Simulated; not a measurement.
# Simulated STM of Pt(110)-(1x2)-Br, longbridge site

Aim: Tersoff-Hamann images and vacuum spectra of Pt(110)-(1x2)-Br, longbridge site.

Calculated with an electronic-structure code; plane-wave DFT, PBEsol, built-in PAW, in the first sound run; inputs show where later runs differ.

### Step 1. Starting point

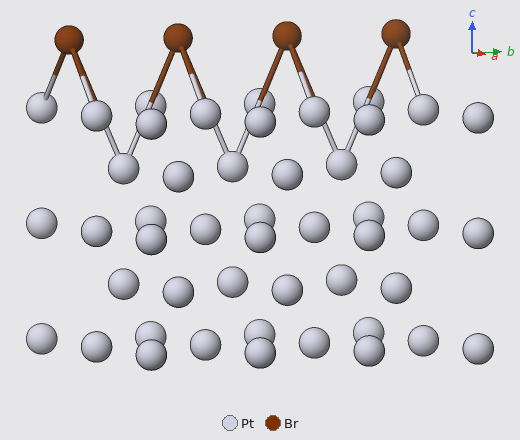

The starting structure, seen from the side, with the c axis up (platinum light grey, bromine brown). 1×3×1 cells are drawn. Bonds to atoms that aren't drawn are left out. Some periodic images of atoms are drawn too.

The cell holds 11 atoms: 10 Pt and 1 Br. Its edges and angles: a = 7.840 Å, b = 2.772 Å, c = 24.268 Å, α = 90.0°, β = 90.0°, γ = 90.0°. Vacuum lies along c.

### Step 2. Relaxation

The structure is relaxed first, because levels and dipoles at a surface follow the positions of the outer atoms.

input.yaml reads:

```yaml
crystal:
  lattice:
    - [7.84, 0.0, 0.0]
    - [0.0, 2.7718585823, 0.0]
    - [0.0, 0.0, 24.2682878357]
  atoms:
    - { symbol: Pt, position: [0.0, 0.0, 0.3502513262] }
    - { symbol: Pt, position: [0.5, 0.0, 0.3502513262] }
    - { symbol: Pt, position: [0.25, 0.5, 0.4073599818] }
    - { symbol: Pt, position: [0.75, 0.5, 0.4073599818] }
    - { symbol: Pt, position: [0.0, 0.0, 0.4644686374] }
    - { symbol: Pt, position: [0.5, 0.0, 0.4644686374] }
    - { symbol: Pt, position: [0.25, 0.5, 0.5215772929] }
    - { symbol: Pt, position: [0.75, 0.5, 0.5215772929] }
    - { symbol: Pt, position: [0.0, 0.0, 0.5786859485] }
    - { symbol: Pt, position: [0.5, 0.0, 0.5786859485] }
    - { symbol: Br, position: [0.25, 0.0, 0.6497486738] }
kpoints:
  mp_grid: { grid: [4, 10, 1] }
hamiltonian:
  xc: pbesol
scf:
  occupations: { method: fermi_dirac, width: 0.1 }
  convergence: { dr2_threshold: 1.0e-08 }
efield:
  axis: 3
  dipole_correction: true
  ramp_position: 0.97
  ramp_width: 0.06
relax:
  f_tol: 0.015
  max_steps: 90
  constraints: [{ sites: [0, 1, 2, 3] }]
output:
  write_potential: true
  write_density: true
  volumetric_format: npy
```

Run with:

```sh
> dft run input.yaml --threads 4 --pin off --max-ram 6144MiB --backend cpu --events-out ev --progress --plain --runs-dir out
```

Numbers of over 12 decimals in the logs are rounded to 6 here.

Log:

```text
Engine: dft, x86_64-unknown-linux-gnu
Pseudopotentials: kind: paw
Pseudopotential: Pt, paw, valence charge 18, recommended cutoff 420 eV (normal), Pt.paw
Pseudopotential: Br, paw, valence charge 7, recommended cutoff 420 eV (normal), Br.paw
Functional definition: PBEsol
  exchange = pbesol_x
  correlation = pbesol_c
Crystal: 11 atoms, lattice volume = 527.383 Å³
Basis set: ecut = 420 eV, 10343 PW (Γ), exchange–correlation on 108×40×360 points (8 copies of the dense FFT grid, shifted against one another)
Bands: 113, of which v1, the nominal top of the filled ones, is band 94 counted from 1 (93 counted from 0)
Symmetry: 4 space group operations
Space group: Pmm2 (ITA 25), of the structure as read, at distance tolerance 8.1e-5 Å
k-points: 18 of 40
Non-local potential: Pt, projectors of the file, l = 0: 3, l = 1: 2, l = 2: 2, l = 3: 1
Non-local potential: Br, projectors of the file, l = 0: 2, l = 1: 2, l = 2: 2
PAW form: soft (Blöchl's): semilocal exchange-correlation on the pseudo side does not see the compensation charge
PAW frozen core: Pt, regenerated for the run's functional, and the local potential with it (the file was generated under x = pbe(κ = 0.804, μ = 0.219515), c = pbe(β = 0.066725))
PAW frozen core: Br, regenerated for the run's functional, and the local potential with it (the file was generated under x = pbe(κ = 0.804, μ = 0.219515), c = pbe(β = 0.066725))
PAW one-centre angular grid: Pt, 590 points (default); XC on 64 Gauss nodes
PAW one-centre angular grid: Br, 110 points (default); XC on 64 Gauss nodes
Initial density: superposition of atomic densities (neutral atoms: chi_scale 0, normalization atom), corrected by the library's trained network
Initial wavefunctions: pseudopotential atomic-orbital guess
Functional: x = pbesol(κ = 0.804, μ = 0.123457), c = pbesol(β = 0.046)
SCF iter   1: F=—  HF=-126569.719555 eV  |F-HF|=—  |Δ(HF+E_count)|=         —  Δρ=1.23e-2  dr2=9.43e0  ethr=1.77e-3  p=-0.003 e·Å  D=-9.73e-4 V/Å  ΔV_dip=0.02 eV  dr2_dipole=3.29e0  V_vac-E_F(+/−)=5.02/4.99 eV  ⟨swp⟩=8.1  Hψ=9050  notcnv=0  defer=57
efield: sawtooth ramp at fractional position 0.9700 (set: `efield.ramp_position`, or a place that a band, a saddle search or an elastic batch's reference lends), width 0.0600; the density the first Hamiltonian is built on has a dipole p = -0.003 e·Å; the dipole correction subtracts the counter field D = -9.73e-4 V/Å, which shifts the + side's vacuum level by +0.02 eV against the − side's; the planar-averaged density in the ramp window peaks in size at 4.7e-6 e/Å³
preconditioner: auto → LDOS  [metal: Δε(μ)=0.003 eV  Ē_g=7.283 eV  σ=0.100 eV  W_gap=0.01  n_scr=82 (ndim 8)  ℏωp=16.7 eV  f_vac=0.611  D(μ)=16.50/eV (n_scr^D=88)  β→1.0]
SCF iter   2: F=—  HF=-126569.565595 eV  |F-HF|=—  |Δ(HF+E_count)|=   1.54e-1  Δρ=4.87e-3  dr2=1.36e-1  ethr=1.77e-3  p=0.062 e·Å  D=2.12e-2 V/Å  ΔV_dip=-0.51 eV  dr2_dipole=1.26e-2  V_vac-E_F(+/−)=4.89/5.41 eV  ⟨swp⟩=2.1  Hψ=2497  notcnv=0  defer=114
SCF iter   3: F=—  HF=-126569.553716 eV  |F-HF|=—  |Δ(HF+E_count)|=   1.19e-2  Δρ=2.21e-3  dr2=6.55e-2  ethr=7.29e-5  p=0.052 e·Å  D=1.77e-2 V/Å  ΔV_dip=-0.43 eV  dr2_dipole=9.54e-3  V_vac-E_F(+/−)=4.88/5.31 eV  ⟨swp⟩=2.8  Hψ=4289  notcnv=0  defer=114
SCF iter   4: F=—  HF=-126569.547087 eV  |F-HF|=—  |Δ(HF+E_count)|=   6.63e-3  Δρ=7.31e-4  dr2=8.52e-3  ethr=3.50e-5  p=0.056 e·Å  D=1.93e-2 V/Å  ΔV_dip=-0.47 eV  dr2_dipole=1.05e-3  V_vac-E_F(+/−)=4.89/5.36 eV  ⟨swp⟩=2.1  Hψ=2430  notcnv=0  defer=114
SCF iter   5: F=—  HF=-126569.546875 eV  |F-HF|=—  |Δ(HF+E_count)|=   2.12e-4  Δρ=2.89e-4  dr2=1.67e-3  ethr=4.56e-6  p=0.058 e·Å  D=1.98e-2 V/Å  ΔV_dip=-0.48 eV  dr2_dipole=1.30e-5  V_vac-E_F(+/−)=4.90/5.38 eV  ⟨swp⟩=2.3  Hψ=2842  notcnv=0  defer=114
SCF iter   6: F=—  HF=-126569.546811 eV  |F-HF|=—  |Δ(HF+E_count)|=   6.41e-5  Δρ=1.19e-4  dr2=1.96e-4  ethr=8.94e-7  p=0.058 e·Å  D=1.99e-2 V/Å  ΔV_dip=-0.48 eV  dr2_dipole=2.85e-8  V_vac-E_F(+/−)=4.90/5.38 eV  ⟨swp⟩=2.3  Hψ=2777  notcnv=0  defer=114
SCF iter   7: F=—  HF=-126569.546818 eV  |F-HF|=—  |Δ(HF+E_count)|=   6.28e-6  Δρ=5.37e-5  dr2=3.22e-5  ethr=1.05e-7  p=0.058 e·Å  D=2.00e-2 V/Å  ΔV_dip=-0.49 eV  dr2_dipole=7.36e-8  V_vac-E_F(+/−)=4.90/5.39 eV  ⟨swp⟩=2.0  Hψ=2822  notcnv=0  defer=114
SCF iter   8: F=—  HF=-126569.546806 eV  |F-HF|=—  |Δ(HF+E_count)|=   1.10e-5  Δρ=2.25e-5  dr2=6.38e-6  ethr=1.72e-8  p=0.058 e·Å  D=2.01e-2 V/Å  ΔV_dip=-0.49 eV  dr2_dipole=1.27e-8  V_vac-E_F(+/−)=4.90/5.39 eV  ⟨swp⟩=2.0  Hψ=2857  notcnv=0  defer=114
SCF iter   9: F=—  HF=-126569.547414 eV  |F-HF|=—  |Δ(HF+E_count)|=   6.08e-4  Δρ=1.11e-5  dr2=1.77e-6  ethr=3.41e-9  p=0.058 e·Å  D=2.01e-2 V/Å  ΔV_dip=-0.49 eV  dr2_dipole=1.23e-9  V_vac-E_F(+/−)=4.90/5.39 eV  ⟨swp⟩=2.0  Hψ=3028  notcnv=0  defer=112
SCF iter  10: F=—  HF=-126569.547415 eV  |F-HF|=—  |Δ(HF+E_count)|=   4.35e-7  Δρ=4.11e-6  dr2=1.84e-7  ethr=9.47e-10  p=0.058 e·Å  D=2.01e-2 V/Å  ΔV_dip=-0.49 eV  dr2_dipole=8.72e-10  V_vac-E_F(+/−)=4.90/5.39 eV  ⟨swp⟩=2.1  Hψ=2420  notcnv=0  defer=112
SCF iter  11: F=—  HF=-126569.547415 eV  |F-HF|=—  |Δ(HF+E_count)|=   1.00e-7  Δρ=1.64e-6  dr2=3.26e-8  ethr=9.86e-11  p=0.058 e·Å  D=2.01e-2 V/Å  ΔV_dip=-0.49 eV  dr2_dipole=2.40e-14  V_vac-E_F(+/−)=4.90/5.39 eV  ⟨swp⟩=2.1  Hψ=2724  notcnv=0  defer=112
SCF iter  12: F=-126569.547415 eV  HF=-126569.547415 eV  |F-HF|=7.86e-9  |Δ(HF+E_count)|=   1.60e-7  Δρ=5.72e-7  dr2=5.74e-9  ethr=5.35e-12  p=0.058 e·Å  D=2.01e-2 V/Å  ΔV_dip=-0.49 eV  dr2_dipole=9.22e-11  V_vac-E_F(+/−)=4.90/5.39 eV  ⟨swp⟩=10.0  Hψ=13976  notcnv=0
SCF 1 converged in 12 iterations: F = -126569.547415 eV  dr2 = 5.74e-9
  greatest PAW one-centre occupation: 1.000 electrons in one spin orbital (limit 2), on the Pt atom at site 5 (counted from 0), in its partial waves of l = 0
relax step   1: F+E_penalty+E_count = -126569.54741507 eV  Δ(F+E_penalty+E_count) = +0.000e0 eV  max|allowed force component| = 1.247e0 eV/Å  Δτ_max = 0.0000 Å  (12 SCF iters, accepted)
Initial density: handed on by an earlier stage of this run
Initial wavefunctions: those handed on with the density
iter 1 solved again at ethr=7.15e-4 eV; its pass at ethr=3.10e-3 eV (dr2=1.34e0 eV) is discarded
SCF iter   1: F=—  HF=-126569.811950 eV  |F-HF|=—  |Δ(HF+E_count)|=         —  Δρ=9.63e-3  dr2=1.33e0  ethr=7.15e-4  p=0.058 e·Å  D=2.01e-2 V/Å  ΔV_dip=-0.49 eV  dr2_dipole=3.00e-1  V_vac-E_F(+/−)=4.87/5.35 eV  ⟨swp⟩=1.4  Hψ=7504  notcnv=0  defer=110
[...]
SCF iter  10: F=—  HF=-126569.747751 eV  |F-HF|=—  |Δ(HF+E_count)|=   5.90e-8  Δρ=9.49e-7  dr2=1.20e-8  ethr=3.80e-11  p=0.070 e·Å  D=2.42e-2 V/Å  ΔV_dip=-0.59 eV  dr2_dipole=7.58e-11  V_vac-E_F(+/−)=4.77/5.35 eV  ⟨swp⟩=1.7  Hψ=2114  notcnv=0  defer=111
SCF iter  11: F=-126569.747751 eV  HF=-126569.747751 eV  |F-HF|=3.49e-9  |Δ(HF+E_count)|=   1.71e-8  Δρ=3.32e-7  dr2=1.28e-9  ethr=5.35e-12  p=0.070 e·Å  D=2.42e-2 V/Å  ΔV_dip=-0.59 eV  dr2_dipole=5.65e-11  V_vac-E_F(+/−)=4.77/5.35 eV  ⟨swp⟩=9.1  Hψ=12968  notcnv=0
SCF 3 converged in 11 iterations: F = -126569.747751 eV  dr2 = 1.28e-9
relax step   3: F+E_penalty+E_count = -126569.74775075 eV  Δ(F+E_penalty+E_count) = -2.039e-2 eV  max|allowed force component| = 7.035e-2 eV/Å  Δτ_max = 0.0458 Å  (11 SCF iters, accepted)
[...]
relax step   4: F+E_penalty+E_count = -126569.74904608 eV  Δ(F+E_penalty+E_count) = -1.295e-3 eV  max|allowed force component| = 3.488e-2 eV/Å  Δτ_max = 0.0209 Å  (9 SCF iters, accepted)
[...]
relax step   5: F+E_penalty+E_count = -126569.74907240 eV  Δ(F+E_penalty+E_count) = -2.631e-5 eV  max|allowed force component| = 2.594e-2 eV/Å  Δτ_max = 0.0141 Å  (8 SCF iters, accepted)
SCF iter   1: F=—  HF=-126569.748701 eV  |F-HF|=—  |Δ(HF+E_count)|=         —  Δρ=3.41e-4  dr2=7.60e-4  ethr=8.20e-6  p=0.072 e·Å  D=2.48e-2 V/Å  ΔV_dip=-0.60 eV  dr2_dipole=1.60e-4  V_vac-E_F(+/−)=4.76/5.36 eV  ⟨swp⟩=2.1  Hψ=3659  notcnv=0  defer=110
efield: sawtooth ramp at fractional position 0.9700 (set: `efield.ramp_position`, or a place that a band, a saddle search or an elastic batch's reference lends), width 0.0600; the density the first Hamiltonian is built on has a dipole p = 0.072 e·Å; the dipole correction subtracts the counter field D = 2.48e-2 V/Å, which shifts the + side's vacuum level by -0.60 eV against the − side's; the planar-averaged density in the ramp window peaks in size at 1.6e-6 e/Å³
preconditioner: auto → LDOS  [metal: Δε(μ)=0.008 eV  Ē_g=7.359 eV  σ=0.100 eV  W_gap=0.02  n_scr=82 (ndim 8)  ℏωp=16.7 eV  f_vac=0.613  D(μ)=16.93/eV (n_scr^D=98)  β→1.0]
SCF iter   2: F=—  HF=-126569.748639 eV  |F-HF|=—  |Δ(HF+E_count)|=   6.16e-5  Δρ=1.29e-4  dr2=2.04e-4  ethr=4.06e-7  p=0.072 e·Å  D=2.48e-2 V/Å  ΔV_dip=-0.60 eV  dr2_dipole=1.67e-5  V_vac-E_F(+/−)=4.76/5.36 eV  ⟨swp⟩=2.7  Hψ=3670  notcnv=0  defer=111
SCF iter   3: F=—  HF=-126569.748603 eV  |F-HF|=—  |Δ(HF+E_count)|=   3.65e-5  Δρ=6.83e-5  dr2=5.89e-5  ethr=1.09e-7  p=0.072 e·Å  D=2.48e-2 V/Å  ΔV_dip=-0.60 eV  dr2_dipole=5.53e-12  V_vac-E_F(+/−)=4.76/5.36 eV  ⟨swp⟩=2.3  Hψ=3213  notcnv=0  defer=111
SCF iter   4: F=—  HF=-126569.748610 eV  |F-HF|=—  |Δ(HF+E_count)|=   7.14e-6  Δρ=2.15e-5  dr2=3.70e-6  ethr=3.15e-8  p=0.072 e·Å  D=2.48e-2 V/Å  ΔV_dip=-0.60 eV  dr2_dipole=1.55e-8  V_vac-E_F(+/−)=4.76/5.36 eV  ⟨swp⟩=2.3  Hψ=3104  notcnv=0  defer=111
SCF iter   5: F=—  HF=-126569.749202 eV  |F-HF|=—  |Δ(HF+E_count)|=   5.92e-4  Δρ=9.71e-6  dr2=1.28e-6  ethr=1.98e-9  p=0.072 e·Å  D=2.48e-2 V/Å  ΔV_dip=-0.60 eV  dr2_dipole=2.45e-8  V_vac-E_F(+/−)=4.76/5.36 eV  ⟨swp⟩=2.6  Hψ=3880  notcnv=0  defer=111
SCF iter   6: F=—  HF=-126569.749202 eV  |F-HF|=—  |Δ(HF+E_count)|=   2.61e-7  Δρ=5.57e-6  dr2=3.34e-7  ethr=6.82e-10  p=0.072 e·Å  D=2.48e-2 V/Å  ΔV_dip=-0.60 eV  dr2_dipole=1.31e-9  V_vac-E_F(+/−)=4.76/5.36 eV  ⟨swp⟩=2.1  Hψ=2693  notcnv=0  defer=111
SCF iter   7: F=—  HF=-126569.749202 eV  |F-HF|=—  |Δ(HF+E_count)|=   1.48e-7  Δρ=1.90e-6  dr2=4.99e-8  ethr=1.78e-10  p=0.072 e·Å  D=2.48e-2 V/Å  ΔV_dip=-0.60 eV  dr2_dipole=2.89e-10  V_vac-E_F(+/−)=4.76/5.36 eV  ⟨swp⟩=2.2  Hψ=2691  notcnv=0  defer=111
SCF iter   8: F=-126569.749202 eV  HF=-126569.749202 eV  |F-HF|=1.58e-8  |Δ(HF+E_count)|=   4.48e-8  Δρ=5.80e-7  dr2=2.84e-9  ethr=5.35e-12  p=0.072 e·Å  D=2.48e-2 V/Å  ΔV_dip=-0.60 eV  dr2_dipole=4.57e-12  V_vac-E_F(+/−)=4.76/5.36 eV  ⟨swp⟩=8.6  Hψ=14751  notcnv=0
SCF 6 converged in 8 iterations: F = -126569.749202 eV  dr2 = 2.84e-9
relax step   6: F+E_penalty+E_count = -126569.74920234 eV  Δ(F+E_penalty+E_count) = -1.299e-4 eV  max|allowed force component| = 2.613e-3 eV/Å  Δτ_max = 0.0073 Å  (8 SCF iters, accepted)
NSCF: frozen V_eff on 18 k-points
the band table was solved once a step of the walk had ended and its energy, with any forces and stress, was formed, with the checks that follow a solve (11293 applications of the Hamiltonian). They found nothing against the state; the energy, forces and stress were not computed again (output.eigenvalues in the input reference)
SCF converged after 8 iterations
Free energy (F): -126569.749202 eV
Harris-Foulkes:  -126569.749202 eV  (|F-HF|=1.58e-8)
Internal energy: -126569.193592 eV  (E = F + TS)
E sigma→0 (E₀):  -126569.471397 eV
Entropy (-TS):   -0.555610 eV (-50.510 meV/atom)
Fermi energy:    3.515034 eV
Dipole field:    D = 0.024792 V/Å  (p = 0.072257 e·Å, saw-weighted, corrected)
Work function:   Φ+ = 4.7581 eV   Φ− = 5.3598 eV
Levels:          The Fermi level and band energies are counted from a zero that moves with the ramp; work functions are not
--- Per-component energies (eV) ---
  E_band       = -4830.967764
  E_kinetic    = 6500.778861
  E_local      = -301827.584051  (includes V_loc(G=0)·N_el)
  E_nonlocal   = 2105.304168
  E_hartree    = 147212.509437
  E_xc         = -2853.988099
  E_vxc        = -3113.363771  (∫ρ·V_xc dr)
  E_paw        = -95367.896331  (= ΣΔE_a)
  E_vpaw       = -2924.309858  (= ΣTr[D̂ρ^β])
  E_aug_tail   = 0.001878  (compensation charges beyond the density's cutoff)
  E_efield     = 0.000896  (sawtooth field / dipole correction)
  E_vefield    = 3.180235  (∫n·V_field dr)
  E_ewald      = 117658.717568
  E_core_change = 2.962082  (= ΣΔE_core)
  E_smearing   = -0.555610  (= −TS)
  E_closure    = -0.000000  (closes the sum)
  Σ components = -126569.749202   (vs F -126569.749202, Δ=0.00e0)
--- Forces (eV/Å), atoms counted from 1 ---
  atom   1  Pt     0.05744123     0.00000000     1.08094639
  atom   2  Pt    -0.05744123     0.00000000     1.08094639
  atom   3  Pt    -0.00000000     0.00000000    -1.46680977
  atom   4  Pt     0.00000000    -0.00000000    -0.70193964
  atom   5  Pt    -0.00008377    -0.00000000     0.00020361
  atom   6  Pt     0.00008377     0.00000000     0.00020361
  atom   7  Pt    -0.00000000     0.00000000     0.00145000
  atom   8  Pt     0.00000000     0.00000000     0.00261298
  atom   9  Pt     0.00040550    -0.00000000     0.00006770
  atom  10  Pt    -0.00040550     0.00000000     0.00006770
  atom  11  Br    -0.00000000     0.00000000     0.00225409
  max |Σ_I F_I| component: 3.06e-6 eV/Å
--- Band table (eV; the first three rows and the last of 18) ---
  k-point 0: bands = [... 90 lower, 3.1972, 3.2380, 3.2671, 3.3812, 3.4004, 3.4741, 3.5225, 3.7223, ... 15 higher]
  k-point 1: bands = [... 90 lower, 2.9583, 3.1140, 3.1367, 3.3316, 3.3815, 3.5218, 3.5943, 3.7313, ... 15 higher]
  k-point 2: bands = [... 90 lower, 2.8431, 2.8887, 3.1012, 3.1284, 3.3929, 3.6908, 3.7128, 3.9202, ... 15 higher]
  k-point 17: bands = [... 90 lower, 3.7414, 3.7972, 3.9971, 4.0814, 5.3138, 5.3700, 5.6274, 5.7146, ... 15 higher]
--- Relaxed structure (6 steps of the walk, 6 accepted, 0 SCFs on fresh bases) ---
  F+E_penalty+E_count = -126569.74920234 eV   max|allowed force component| = 2.613e-3 eV/Å
  atoms:
    - { symbol: Pt, position: [0.0, 0.0, 0.3502513262] }
    - { symbol: Pt, position: [0.5, 0.0, 0.3502513262] }
    - { symbol: Pt, position: [0.25, 0.500000, 0.407360] }
    - { symbol: Pt, position: [0.75, 0.500000, 0.407360] }
    - { symbol: Pt, position: [-0.00789966, 1.2403202476119316e-18, 0.464505] }
    - { symbol: Pt, position: [0.507900, -1.240320247611931e-18, 0.464505] }
    - { symbol: Pt, position: [0.25, 0.500000, 0.518108] }
    - { symbol: Pt, position: [0.75, 0.500000, 0.531774] }
    - { symbol: Pt, position: [0.013230, -2.0771783120424467e-18, 0.577498] }
    - { symbol: Pt, position: [0.486770, 2.0771783120424444e-18, 0.577498] }
    - { symbol: Br, position: [0.25, 0, 0.647607] }
```

Wall time 1.9 min (4 threads of Intel Xeon Platinum 8488C (Sapphire Rapids), shared host); peak memory 1.8 GiB.

This run has no spin polarisation although its electron count is odd.

Relaxation path:

| step | energy less that of the first step (eV) | largest force component (eV/Å) |
| --- | --- | --- |
| 1 | 0.0000 | 1.2472 |
| 2 | -0.1799 | 0.2614 |
| 3 | -0.2003 | 0.0704 |
| 4 | -0.2016 | 0.0349 |
| 5 | -0.2017 | 0.0259 |
| 6 | -0.2018 | 0.0026 |

The run keeps the 4 symmetry operations that it works with, so distortions that break them were not tested.

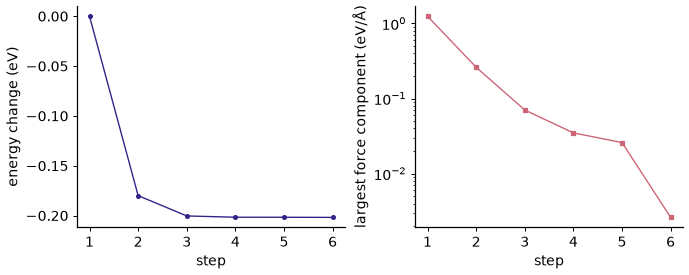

Energy and largest force along the relaxation.

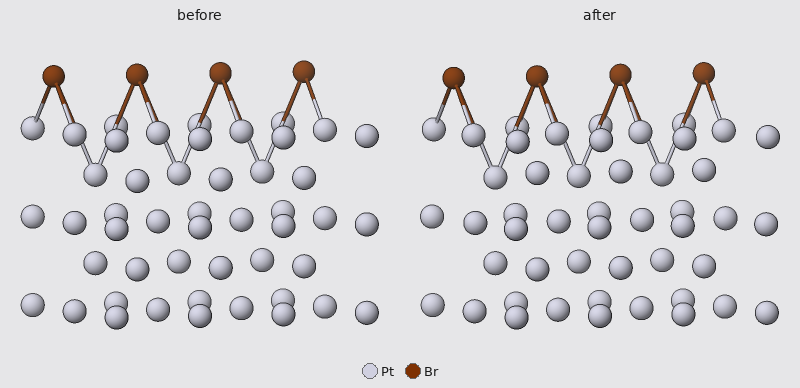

The structure before and after the relaxation, drawn at the same scale. Bonds to atoms that aren't drawn are left out.

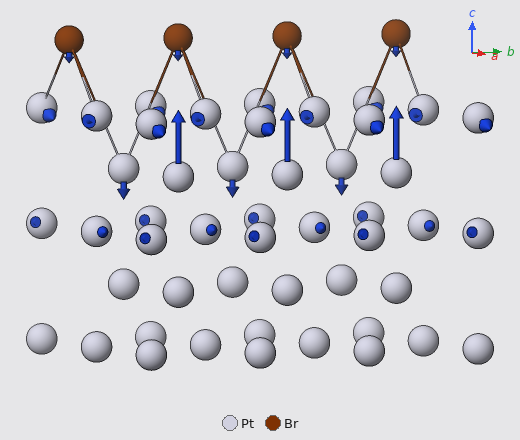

Displacements in the relaxation, exaggerated; the longest in the cell stands for 0.25 Å. Bonds to atoms that aren't drawn are left out. 1×3×1 cells are drawn. Some periodic images of atoms are drawn too.

The atoms that moved most (Å):

| atom | dx | dy | dz | length |
| --- | --- | --- | --- | --- |
| Pt8 | 0.000 | 0.000 | 0.247 | 0.247 |
| Pt9 | 0.104 | 0.000 | -0.029 | 0.108 |
| Pt10 | -0.104 | 0.000 | -0.029 | 0.108 |
| Pt7 | 0.000 | 0.000 | -0.084 | 0.084 |
| Pt5 | -0.062 | 0.000 | 0.001 | 0.062 |
| Pt6 | 0.062 | 0.000 | 0.001 | 0.062 |
| Br11 | 0.000 | 0.000 | -0.052 | 0.052 |

This step gave:

- energy at zero smearing: -126569.4714 eV
- work function, upper face: 4.758 eV
- work function, lower face: 5.360 eV
- dipole along the normal: 0.07226 e·Å
- step between the vacuum levels: -0.6017 eV

The relaxation took 6 steps and lowered the energy by 0.20 eV; the largest force on the free atoms ends at 0.0026 eV/Å.

The work function of the upper face is 4.76 eV.

(Part 1 of 3 ends here.)

[Logs are printed without paths, hosts, clocks, repeated set-up lines and the standing remarks that a program may print on its own settings, such as how far it seeks lower states.]

[Hosts, paths, dates, database ids (printed as entryN), source tags and the programs' standing remarks are cut or masked in the printed files.]
